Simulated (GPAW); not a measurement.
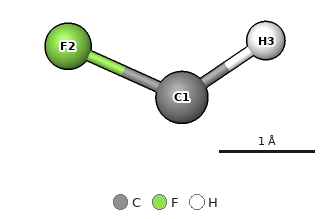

Fig. 1: The input geometry (ball-and-stick view, seen on its broad side; atoms are numbered from 1 in the order of the input).

# Calculation of the molecule and its ions, with input and output: CHF (part 1 of 3)

CHF, computed with RPBE/dzp, RKS, dispersion D4, scalar-relativistic datasets (GPAW 26.7.0).

The geometry comes from this level: GFN2-xTB.

**The program's output**
```
__  _  _
 | _ |_)|_||  |
 |__||  | ||/\| - 26.7.0

units:  Angstrom and eV
cores:  1
OpenMP: False

Versions:
  Python: 3.12.14
  ASE:    3.29.0
  Numpy:  2.5.5
  Scipy:  1.18.1
  Libxc:  7.0.0

Input parameters:
  mode=LCAO(),
  basis={'default': 'dzp'},
  charge=0.0,
  convergence={'forces': 0.001},
  h=0.18,
  maxiter=60,
  mixer=MSR1(name='msr1', nmaxold=10, beta=0.1, reg=0.005, gb_scale=1.0, max_A=0.75, trust_scale=1.0, soft_lim=4.0, hard_lim=6.0, weight=100.0, sigma=0.015, g_ss=None),
  occupations=Occupations(name='fermi-dirac', width=0.01, fixmagmom=False),
  symmetry=Symmetry(point_group=False, time_reversal=False),
  xc=XC(name='RPBE')
        .----------------------------.
       /|                            |
      / |                            |
     /  |                            |
    /   |                            |
   /    |                            |
  /     |                            |
 *      |                            |
 |      |                            |
 |      |                            |
 |      |            F               |
 |      |        HC                  |
 |      |                            |
 |      |                            |
 |      |                            |
 |      .----------------------------.
 |     /                            /
 |    /                            /
 |   /                            /
 |  /                            /
 | /                            /
 |/                            /
 *----------------------------*

Atoms  # Å, Bohr magnetons
|   | symbol |        x |        y |        z |    initial magnetic moments |
|---|--------|----------|----------|----------|-----------------------------|
| 0 |      C | 5.807850 | 5.635150 | 5.840400 | ( 0.0000,  0.0000,  0.0000) |
| 1 |      F | 6.905550 | 5.983050 | 6.477000 | ( 0.0000,  0.0000,  0.0000) |
| 2 |      H | 5.094450 | 6.364850 | 5.523000 | ( 0.0000,  0.0000,  0.0000) |

Unit cell  # Å
| periodic |         x |         y |         z |   lengths |    angles |
|----------|-----------|-----------|-----------|-----------|-----------|
|       no | 12.000000 |  0.000000 |  0.000000 | 12.000000 | 90.000000 |
|       no |  0.000000 | 12.000000 |  0.000000 | 12.000000 | 90.000000 |
|       no |  0.000000 |  0.000000 | 12.000000 | 12.000000 | 90.000000 |

Number of symmetries: 1
Symmetry operations  # r_c * U_cc + t_c -> r_c
|   | kind |            matrix            |
|---|------|------------------------------|
| 0 |  E   |  1, 0, 0,  0, 1, 0,  0, 0, 1 |

BZ-sampling:
  Number of BZ points: 1
  Number of IBZ points: 1

  Monkhorst-Pack size: [1, 1, 1]
  Monkhorst-Pack shift: [0, 0, 0]

K-points  # in reciprocal-cell coordinates
|   |                                coordinates |     weight |
|---|--------------------------------------------|------------|
| 0 | (  0.00000000,   0.00000000,   0.00000000) | 1.00000000 |

basis functions: 31
Spin-components: 1 (collinear spins)
Bands:           9
Projectors:      13
Spin-degeneracy: 2
Datatype:        <class 'float'>

  Storage: CPU
  Wave functions: 2_232 bytes (2_232 per core)

Parallelization:
  kpt:    1
  domain: 1
  band:   1

Density:
  Valence electrons: 12.0
  Components: 1
  Grid points: [68 68 68]
  Charge: 0.0  # |e|

Potential:
  Grid points: [68 68 68]

species:
  C:
    name:    Carbon
    Z:       6.0
    valence: 4
    core:    2
    charge:  0.0  # [|e|]
    file:    C.RPBE.gz
    compensation charges:
      type: gauss
      rc: 0.20  # [Å]
      lmax: 2
    cutoffs:
      filter: 1.14  # [Å]
      core: 1.14  # [Å]
    projectors
    | kind |    occ | energy [eV] | rcut [Å] |
    |------|--------|-------------|----------|
    |   2s |  2.000 |     -13.815 |    0.635 |
    |   2p |  2.000 |      -5.254 |    0.635 |
    |    s |        |      13.396 |    0.635 |
    |    p |        |      21.957 |    0.635 |
    |    d |        |       0.000 |    0.635 |

    LCAO basis set for C:
      Name: dzp
      File: C.dzp.basis.gz
      Number of radial functions: 5
      Number of spherical harmonics: 13
        l=0, rc=5.5469 Bohr: 2s-sz confined orbital
        l=1, rc=6.6719 Bohr: 2p-sz confined orbital
        l=0, rc=3.0312 Bohr: 2s-dz split-valence wave
        l=1, rc=3.7500 Bohr: 2p-dz split-valence wave
        l=2, rc=6.6719 Bohr: d-type Gaussian polarization
      Number of RI-basis functions 0

  F:
    name:    Fluorine
    Z:       9.0
    valence: 7
    core:    2
    charge:  0.0  # [|e|]
    file:    F.RPBE.gz
    compensation charges:
      type: gauss
      rc: 0.20  # [Å]
      lmax: 2
    cutoffs:
      filter: 1.14  # [Å]
      core: 0.74  # [Å]
    projectors
    | kind |    occ | energy [eV] | rcut [Å] |
    |------|--------|-------------|----------|
    |   2s |  2.000 |     -29.979 |    0.635 |
    |   2p |  5.000 |     -11.057 |    0.635 |
    |    s |        |      -2.768 |    0.635 |
    |    p |        |      16.154 |    0.635 |
    |    d |        |       0.000 |    0.635 |

    LCAO basis set for F:
      Name: dzp
      File: F.dzp.basis.gz
      Number of radial functions: 5
      Number of spherical harmonics: 13
        l=0, rc=3.8594 Bohr: 2s-sz confined orbital
        l=1, rc=4.8750 Bohr: 2p-sz confined orbital
        l=0, rc=2.0156 Bohr: 2s-dz split-valence wave
        l=1, rc=2.6094 Bohr: 2p-dz split-valence wave
        l=2, rc=4.8750 Bohr: d-type Gaussian polarization
      Number of RI-basis functions 0

  H:
    name:    Hydrogen
    Z:       1.0
    valence: 1
    core:    0
    charge:  0.0  # [|e|]
    file:    H.RPBE.gz
    compensation charges:
      type: gauss
      rc: 0.15  # [Å]
      lmax: 2
    cutoffs:
      filter: 0.85  # [Å]
      core: 0.53  # [Å]
    projectors
    | kind |    occ | energy [eV] | rcut [Å] |
    |------|--------|-------------|----------|
    |   1s |  1.000 |      -6.572 |    0.476 |
    |    s |        |      20.639 |    0.476 |
    |    p |        |       0.000 |    0.476 |

    LCAO basis set for H:
      Name: dzp
      File: H.dzp.basis.gz
      Number of radial functions: 3
      Number of spherical harmonics: 5
        l=0, rc=6.4219 Bohr: 1s-sz confined orbital
        l=0, rc=3.6094 Bohr: 1s-dz split-valence wave
        l=1, rc=6.4219 Bohr: p-type Gaussian polarization
      Number of RI-basis functions 0

Reference energy: -3758.416474  # eV

eigensolver:
  <gpaw.new.lcao.eigensolver.LCAOEigensolver object at 0x7fef988f0170>
density mixing:
  MSR1-Mixer
  Pratt-step length: 0.1
  Maximum mixing coefficient: 0.75
  Old densities: 10
  SVD Regularization: 0.005
  Good broyden scale: 1.0
  Trust region scale: 1.0
  Backstep threshold: 4.0
  History deletion threshold: 6.0
  Fourier metric: weight=100.0, sigma=0.015

occupation numbers:
  Fermi-Dirac:
    width: 0.0100  # eV

FastPoissonSolver using
    Stencil: 6*3+1=19 point O(h^6) finite-difference Laplacian
    FFT axes: []
    FST axes: [np.int64(0), np.int64(1), np.int64(2)]

xc functional:
  name: RPBE with 2 nearest neighbor stencil
interpolation: tri-quintic # 5. degree polynomial

        .----------------------------.
       /|                            |
      / |                            |
     /  |                            |
    /   |                            |
   /    |                            |
  /     |                            |
 *      |                            |
 |      |                            |
 |      |                            |
 |      |            F               |
 |      |        HC                  |
 |      |                            |
 |      |                            |
 |      |                            |
 |      .----------------------------.
 |     /                            /
 |    /                            /
 |   /                            /
 |  /                            /
 | /                            /
 |/                            /
 *----------------------------*

Atoms  # Å, Bohr magnetons
|   | symbol |        x |        y |        z |    initial magnetic moments |
|---|--------|----------|----------|----------|-----------------------------|
| 0 |      C | 5.807850 | 5.635150 | 5.840400 | ( 0.0000,  0.0000,  0.0000) |
| 1 |      F | 6.905550 | 5.983050 | 6.477000 | ( 0.0000,  0.0000,  0.0000) |
| 2 |      H | 5.094450 | 6.364850 | 5.523000 | ( 0.0000,  0.0000,  0.0000) |

Unit cell  # Å
| periodic |         x |         y |         z |   lengths |    angles |
|----------|-----------|-----------|-----------|-----------|-----------|
|       no | 12.000000 |  0.000000 |  0.000000 | 12.000000 | 90.000000 |
|       no |  0.000000 | 12.000000 |  0.000000 | 12.000000 | 90.000000 |
|       no |  0.000000 |  0.000000 | 12.000000 | 12.000000 | 90.000000 |

Number of symmetries: 1
Symmetry operations  # r_c * U_cc + t_c -> r_c
|   | kind |            matrix            |
|---|------|------------------------------|
| 0 |  E   |  1, 0, 0,  0, 1, 0,  0, 0, 1 |

BZ-sampling:
  Number of BZ points: 1
  Number of IBZ points: 1

  Monkhorst-Pack size: [1, 1, 1]
  Monkhorst-Pack shift: [0, 0, 0]

K-points  # in reciprocal-cell coordinates
|   |                                coordinates |     weight |
|---|--------------------------------------------|------------|
| 0 | (  0.00000000,   0.00000000,   0.00000000) | 1.00000000 |

basis functions: 31
Spin-components: 1 (collinear spins)
Bands:           9
Projectors:      13
Spin-degeneracy: 2
Datatype:        <class 'float'>

  Storage: CPU
  Wave functions: 2_232 bytes (2_232 per core)

Parallelization:
  kpt:    1
  domain: 1
  band:   1

Density:
  Valence electrons: 12.0
  Components: 1
  Grid points: [68 68 68]
  Charge: 0.0  # |e|

Potential:
  Grid points: [68 68 68]

species:
  C:
    name:    Carbon
    Z:       6.0
    valence: 4
    core:    2
    charge:  0.0  # [|e|]
    file:    C.RPBE.gz
    compensation charges:
      type: gauss
      rc: 0.20  # [Å]
      lmax: 2
    cutoffs:
      filter: 1.14  # [Å]
      core: 1.14  # [Å]
    projectors
    | kind |    occ | energy [eV] | rcut [Å] |
    |------|--------|-------------|----------|
    |   2s |  2.000 |     -13.815 |    0.635 |
    |   2p |  2.000 |      -5.254 |    0.635 |
    |    s |        |      13.396 |    0.635 |
    |    p |        |      21.957 |    0.635 |
    |    d |        |       0.000 |    0.635 |

    LCAO basis set for C:
      Name: dzp
      File: C.dzp.basis.gz
      Number of radial functions: 5
      Number of spherical harmonics: 13
        l=0, rc=5.5469 Bohr: 2s-sz confined orbital
        l=1, rc=6.6719 Bohr: 2p-sz confined orbital
        l=0, rc=3.0312 Bohr: 2s-dz split-valence wave
        l=1, rc=3.7500 Bohr: 2p-dz split-valence wave
        l=2, rc=6.6719 Bohr: d-type Gaussian polarization
      Number of RI-basis functions 0

  F:
    name:    Fluorine
    Z:       9.0
    valence: 7
    core:    2
    charge:  0.0  # [|e|]
    file:    F.RPBE.gz
    compensation charges:
      type: gauss
      rc: 0.20  # [Å]
      lmax: 2
    cutoffs:
      filter: 1.14  # [Å]
      core: 0.74  # [Å]
    projectors
    | kind |    occ | energy [eV] | rcut [Å] |
    |------|--------|-------------|----------|
    |   2s |  2.000 |     -29.979 |    0.635 |
    |   2p |  5.000 |     -11.057 |    0.635 |
    |    s |        |      -2.768 |    0.635 |
    |    p |        |      16.154 |    0.635 |
    |    d |        |       0.000 |    0.635 |

    LCAO basis set for F:
      Name: dzp
      File: F.dzp.basis.gz
      Number of radial functions: 5
      Number of spherical harmonics: 13
        l=0, rc=3.8594 Bohr: 2s-sz confined orbital
        l=1, rc=4.8750 Bohr: 2p-sz confined orbital
        l=0, rc=2.0156 Bohr: 2s-dz split-valence wave
        l=1, rc=2.6094 Bohr: 2p-dz split-valence wave
        l=2, rc=4.8750 Bohr: d-type Gaussian polarization
      Number of RI-basis functions 0

  H:
    name:    Hydrogen
    Z:       1.0
    valence: 1
    core:    0
    charge:  0.0  # [|e|]
    file:    H.RPBE.gz
    compensation charges:
      type: gauss
      rc: 0.15  # [Å]
      lmax: 2
    cutoffs:
      filter: 0.85  # [Å]
      core: 0.53  # [Å]
    projectors
    | kind |    occ | energy [eV] | rcut [Å] |
    |------|--------|-------------|----------|
    |   1s |  1.000 |      -6.572 |    0.476 |
    |    s |        |      20.639 |    0.476 |
    |    p |        |       0.000 |    0.476 |

    LCAO basis set for H:
      Name: dzp
      File: H.dzp.basis.gz
      Number of radial functions: 3
      Number of spherical harmonics: 5
        l=0, rc=6.4219 Bohr: 1s-sz confined orbital
        l=0, rc=3.6094 Bohr: 1s-dz split-valence wave
        l=1, rc=6.4219 Bohr: p-type Gaussian polarization
      Number of RI-basis functions 0

Reference energy: -3758.416474  # eV

eigensolver:
  <gpaw.new.lcao.eigensolver.LCAOEigensolver object at 0x7fef8f2f1ac0>
density mixing:
  MSR1-Mixer
  Pratt-step length: 0.1
  Maximum mixing coefficient: 0.75
  Old densities: 10
  SVD Regularization: 0.005
  Good broyden scale: 1.0
  Trust region scale: 1.0
  Backstep threshold: 4.0
  History deletion threshold: 6.0
  Fourier metric: weight=100.0, sigma=0.015

occupation numbers:
  Fermi-Dirac:
    width: 0.0100  # eV

FastPoissonSolver using
    Stencil: 6*3+1=19 point O(h^6) finite-difference Laplacian
    FFT axes: []
    FST axes: [np.int64(0), np.int64(1), np.int64(2)]

xc functional:
  name: RPBE with 2 nearest neighbor stencil
interpolation: tri-quintic # 5. degree polynomial

Initialization done in: 22.817 s

convergence criteria:
- Maximum change in the atomic [forces] across last 2 cycles: 0.001 eV/Ang OR
Maximum error relative to the maximum force is below inf
- Maximum [total energy] change in last 3 cyles: 0.0005 eV / valence electron
- Maximum integral of absolute [dens]ity change: 0.0001 electrons / valence electron
- Maximum integral of absolute [eigenst]ate change: 4e-08 eV^2 / valence electron
maximum number of iterations: 60

SCF iterations
|iter     |     time |      energy | eigst |  dens |force |
|---------|----------|-------------|-------|-------|------|
|iter:   1| 00:00:23 |  -11.534994 |      c|       |      |
|iter:   2| 00:00:26 |  -11.350373 |      c| -0.87 |      |
|iter:   3| 00:00:28 |  -10.767638 |      c| -0.92 |      |
|iter:   4| 00:00:31 |  -10.755159 |      c| -1.58 |      |
|iter:   5| 00:00:34 |  -10.754857 |      c| -2.25 |      |
|iter:   6| 00:00:36 |  -10.754550c|      c| -2.60 |      |
|iter:   7| 00:00:38 |  -10.754554c|      c| -3.24 |      |
|iter:   8| 00:00:41 |  -10.754555c|      c| -3.75 |      |
|iter:   9| 00:00:44 |  -10.754555c|      c| -4.60c|      |
|iter:  10| 00:00:46 |  -10.754555c|      c| -5.38c|-2.80 |
|iter:  11| 00:00:49 |  -10.754555c|      c| -5.51c|-3.03c|

Converged in 11 steps
SCF loop duration: 25.969 s (2.361 s/step)
Energy contributions relative to reference atoms: (reference = -3758.416474)

Energy contributions:
  Kinetic:          16.047328
  Coulomb:         -14.548234
  Zero:              0.286307
  External:          0.000000
  Xc:              -12.539956
  Entropy:          -0.000000
  Spinorbit:         0.000000
  ----------------------------
  Free energy:     -10.754555
  Extrapolated:    -10.754555

dipole moment: (-0.048155, 0.324161, 0.006324)  # |e|*Ang

Fermi level: -4.111
Eigenvalues  # (at kpt = [0.000, 0.000, 0.000])
| band index |      eig [eV] | occ [0-2] |
|------------|---------------|-----------|
|          0 |       -32.003 |     2.000 |
|          1 |       -16.737 |     2.000 |
|          2 |       -13.167 |     2.000 |
|          3 |       -11.998 |     2.000 |
|          4 |       -11.184 |     2.000 |
|          5 |        -4.472 |     2.000 |
|          6 |        -3.631 |     0.000 |
|          7 |         2.444 |     0.000 |
|          8 |         3.551 |     0.000 |

Gap: 0.841 eV
Transition (v -> c):
  (s=0, k=0, n=5, [0.00, 0.00, 0.00]) -> (s=0, k=0, n=6, [0.00, 0.00, 0.00])
No difference between direct/indirect transitions
vacuum-level: 0.000  # V

Forces  # eV/Ang
|        x |        y |        z |
|----------|----------|----------|
|  0.61900 | -5.44927 | -0.21477 |  # C    0
|  0.06374 |  1.86135 |  0.16495 |  # F    1
| -0.66722 |  3.55380 | -0.00678 |  # H    2

Force computation time: 0.000  # s
neutral       -10.82477 eV
  __  _  _
 | _ |_)|_||  |
 |__||  | ||/\| - 26.7.0
```

Time and hardware: the GPAW run behind this (3 atoms in its input) took 3.8 min of wall time on one thread of AMD EPYC (Zen 3). The host was shared with other jobs.
